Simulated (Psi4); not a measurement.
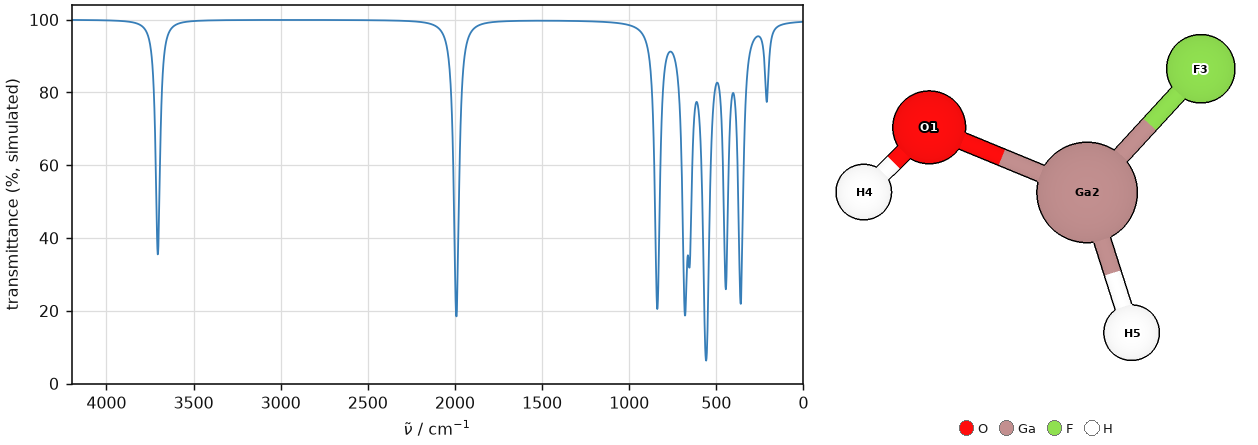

Infrared spectrum of GaH₂OF, SMILES [OH][GaH][F], singlet. Unscaled harmonic wavenumbers and double-harmonic intensities, BLYP/cc-pVTZ (dispersion D3(BJ)) in Psi4, at a geometry relaxed at this level, isolated molecule. Lorentzian lines of 24 cm⁻¹ full width. Close modes add up in the curve.

Which lines are the most intense?

Answer. 558.1 cm⁻¹ (119.8 km/mol), 1991.2 cm⁻¹ (74.9 km/mol) and 838.2 cm⁻¹ (69.2 km/mol).

List the modes.

Answer.
| cm⁻¹ | km/mol |
| --- | --- |
| 209.9 | 10.5 |
| 359.7 | 65.4 |
| 445.1 | 56.6 |
| 558.1 | 119.8 |
| 652.6 | 36.7 |
| 679.5 | 66.4 |
| 838.2 | 69.2 |
| 1991.2 | 74.9 |
| 3704.6 | 45.8 |

Cost: the Psi4 run behind this (5 atoms in its input) took 3.6 min (wall time) on one thread of Intel Xeon 6975P-C (Granite Rapids). The host was shared with other jobs, which can slow a run.
